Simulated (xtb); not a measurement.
## Run report: SnHSCl3, energy and gradient calculation

SnHSCl3, SMILES [SH][Sn]([Cl])([Cl])[Cl], computed with GFN0-xTB (xtb 6.7.1).

The geometry was optimised with GFN2-xTB.

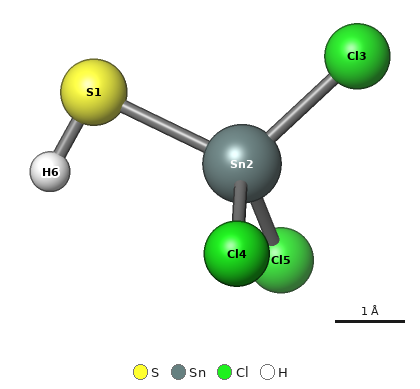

Fig. 1: The structure (ball-and-stick view, seen at a tilt; atoms are numbered from 1 in the order of the input). Sticks mark near contacts. Bond lengths as drawn: Cl–Sn 2.32 to 2.33 Å, H–S 1.33 Å and S–Sn 2.44 Å.

**Input file (geom.xyz)**
```
6

S     -0.66343     0.60367     1.81807
Sn     0.38793    -0.17659    -0.23834
Cl     2.61816    -0.71727     0.08013
Cl    -0.71399    -2.06137    -1.05445
Cl     0.25411     1.45999    -1.89078
H     -1.84068     0.82757     1.23917
```

Launched with:
```bash
xtb geom.xyz --gfn 0 -c 0 --grad > geom.out 2> xtb.err
```

**The program's output**
```
* xtb version 6.7.1
   ID    Z sym.   atoms
    1   16 S      1
    2   50 Sn     2
    3   17 Cl     3-5
    4    1 H      6

           -------------------------------------------------
          |                Calculation Setup                |
           -------------------------------------------------

          program call               : xtb geom.xyz --gfn 0 -c 0 --grad
          coordinate file            : geom.xyz
          omp threads                :                     1

           -------------------------------------------------
          |                 G F N 0 - x T B                 |
           -------------------------------------------------

      * Hamiltonian:
        H0-scaling (s, p, d)           2.000000    2.486800    2.270000
        zeta-weighting                 1.000000
      * Dispersion:
        s8                             2.850000
        a1                             0.800000
        a2                             4.600000
        s9                             0.000000
      * Repulsion:
        kExp                           1.500000
        rExp                           1.000000
      * Coulomb:
        alpha                          0.000000
        third order                    atomic
        anisotropic                    false
      * Polar bond correction:
        rad-shift                      0.053700
        strength                      -0.012900
        en-exp                         3.484700
        en-scale                       0.509700

          ...................................................
          :                      SETUP                      :
          :.................................................:
          :  # basis functions                  52          :
          :  # atomic orbitals                  47          :
          :  # shells                           17          :
          :  # electrons                        32          :
          :  electronic temp.          300.0000000     K    :
          :  accuracy                    1.0000000          :
          :  -> integral cutoff          0.2500000E+02      :
          :  -> integral neglect         0.1000000E-07      :
          ...................................................
  Checking positiv definite overlap ...  done.

         #    Occupation            Energy/Eh            Energy/eV
      -------------------------------------------------------------
         1        2.0000           -0.9760233             -26.5589
       ...           ...                  ...                  ...
        10        2.0000           -0.4586148             -12.4795
        11        2.0000           -0.4581451             -12.4668
        12        2.0000           -0.4503738             -12.2553
        13        2.0000           -0.4502580             -12.2521
        14        2.0000           -0.4491220             -12.2212
        15        2.0000           -0.4412663             -12.0075
        16        2.0000           -0.4171973             -11.3525 (HOMO)
        17                         -0.2907562              -7.9119 (LUMO)
        18                         -0.1781350              -4.8473
        19                         -0.1522475              -4.1429
        20                         -0.1438006              -3.9130
        21                         -0.1325779              -3.6076
       ...                                ...                  ...
        47                          0.9661214              26.2895
      -------------------------------------------------------------
                  HL-Gap            0.1264410 Eh            3.4406 eV
             Fermi-level            0.0000000 Eh            0.0000 eV

 EHT (total)                   0 d,  0 h,  0 min,  0.005 sec
 EHT setup                      ...        0 min,  0.000 sec (  1.600%)
 Coordination number            ...        0 min,  0.000 sec (  0.561%)
 EEQ model density              ...        0 min,  0.000 sec (  0.541%)
 D4 Dispersion                  ...        0 min,  0.000 sec (  1.947%)
 Integral evaluation            ...        0 min,  0.002 sec ( 32.048%)
 Cholesky factorization         ...        0 min,  0.000 sec (  1.220%)
 Zeroth order Hamiltonian       ...        0 min,  0.001 sec ( 11.150%)
 Gradient calculation           ...        0 min,  0.002 sec ( 48.315%)

         :::::::::::::::::::::::::::::::::::::::::::::::::::::
         ::                     SUMMARY                     ::
         :::::::::::::::::::::::::::::::::::::::::::::::::::::
         :: total energy             -19.138372554023 Eh    ::
         :: gradient norm              0.029362949551 Eh/a0 ::
         :: HOMO-LUMO gap              3.440635910528 eV    ::
         ::.................................................::
         :: H0 energy                -19.098811745731 Eh    ::
         :: repulsion energy           0.023865274258 Eh    ::
         :: electrostat energy        -0.060841246651 Eh    ::
         :: -> Gsolv                   0.000000000000 Eh    ::
         ::    -> Gsasa                0.000000000000 Eh    ::
         ::    -> Gshift               0.000000000000 Eh    ::
         :: dispersion energy         -0.002584835899 Eh    ::
         :: short-range corr.          0.000000000000 Eh    ::
         :: add. restraining           0.000000000000 Eh    ::
         :: total charge               0.000000000000 e     ::
         :::::::::::::::::::::::::::::::::::::::::::::::::::::

           -------------------------------------------------
          |                Property Printout                |
           -------------------------------------------------

    * Orbital Energies and Occupations

         #    Occupation            Energy/Eh            Energy/eV
      -------------------------------------------------------------
         1        2.0000           -0.9760233             -26.5589
       ...           ...                  ...                  ...
         4        2.0000           -0.7792798             -21.2053
         5        2.0000           -0.7336115             -19.9626
         6        2.0000           -0.5238528             -14.2548
         7        2.0000           -0.4934425             -13.4273
         8        2.0000           -0.4900376             -13.3346
         9        2.0000           -0.4829546             -13.1419
        10        2.0000           -0.4586148             -12.4795
        11        2.0000           -0.4581451             -12.4668
        12        2.0000           -0.4503738             -12.2553
        13        2.0000           -0.4502580             -12.2521
        14        2.0000           -0.4491220             -12.2212
        15        2.0000           -0.4412663             -12.0075
        16        2.0000           -0.4171973             -11.3525 (HOMO)
        17                         -0.2907562              -7.9119 (LUMO)
        18                         -0.1781350              -4.8473
        19                         -0.1522475              -4.1429
        20                         -0.1438006              -3.9130
        21                         -0.1325779              -3.6076
        22                         -0.0841793              -2.2906
        23                         -0.0688246              -1.8728
        24                         -0.0667056              -1.8152
        25                         -0.0650476              -1.7700
        26                         -0.0650116              -1.7691
        27                         -0.0646467              -1.7591
       ...                                ...                  ...
        47                          0.9661214              26.2895
      -------------------------------------------------------------
                  HL-Gap            0.1264410 Eh            3.4406 eV
             Fermi-level            0.0000000 Eh            0.0000 eV

     #   Z          covCN         q      C6AA      α(0)
     1  16 S        1.799    -0.087   142.081    20.098
     2  50 Sn       3.300     0.624   322.866    33.724
     3  17 Cl       0.808    -0.211   103.696    15.565
     4  17 Cl       0.807    -0.216   103.852    15.577
     5  17 Cl       0.807    -0.216   103.867    15.578
     6   1 H        0.923     0.106     1.730     2.057

 Mol. C6AA /au·bohr⁶  :       3792.219964
 Mol. C8AA /au·bohr⁸  :     235330.863584
 Mol. α(0) /au        :        102.599096

Wiberg/Mayer (AO) data.
largest (>0.10) Wiberg bond orders for each atom

 ---------------------------------------------------------------------------
     #   Z sym  total        # sym  WBO       # sym  WBO       # sym  WBO
 ---------------------------------------------------------------------------
     1  16 S    2.183 --     6 H    0.935     2 Sn   0.780     5 Cl   0.160
                             4 Cl   0.160     3 Cl   0.148
     2  50 Sn   3.332 --     3 Cl   0.867     5 Cl   0.830     4 Cl   0.829
                             1 S    0.780
     3  17 Cl   1.279 --     2 Sn   0.867     1 S    0.148     4 Cl   0.130
                             5 Cl   0.130
     4  17 Cl   1.248 --     2 Sn   0.829     1 S    0.160     3 Cl   0.130
                             5 Cl   0.129
     5  17 Cl   1.250 --     2 Sn   0.830     1 S    0.160     3 Cl   0.130
                             4 Cl   0.129
     6   1 H    0.967 --     1 S    0.935
 ---------------------------------------------------------------------------

Topologies differ in total number of bonds
Writing topology from bond orders to xtbtopo.mol

 dipole moment from electron density (au)
     X       Y       Z
  -0.5212   0.2083   0.1831  total (Debye):    1.501

           -------------------------------------------------
          | TOTAL ENERGY              -19.138372554023 Eh   |
          | GRADIENT NORM               0.029362949551 Eh/α |
          | HOMO-LUMO GAP               3.440635910528 eV   |
           -------------------------------------------------

------------------------------------------------------------------------
------------------------------------------------------------------------
 total:
 *  cpu-time:     0 d,  0 h,  0 min,  0.018 sec
 * ratio c/w:     1.000 speedup
 SCF:
 *  cpu-time:     0 d,  0 h,  0 min,  0.005 sec
 * ratio c/w:     1.000 speedup
```

**Key numbers**

```json
{"quantity": "outcome", "value": "converged"}
{"quantity": "electrons treated", "value": "32"}
{"quantity": "total energy", "value": "−19.138373 hartree"}
{"quantity": "dispersion energy", "value": "−0.002585 hartree"}
{"quantity": "basis functions", "value": "52"}
{"quantity": "largest force", "value": "1.206 eV/Å"}
{"quantity": "HOMO", "value": "−11.35 eV"}
{"quantity": "LUMO", "value": "−7.91 eV"}
{"quantity": "dipole moment", "value": "1.50 D"}
{"quantity": "hardware", "value": "1 thread of Intel Xeon @ 2.50GHz (Skylake/Cascade Lake), 128 GiB of memory available, shared host"}
{"quantity": "peak memory", "value": "0.078 GiB"}
```
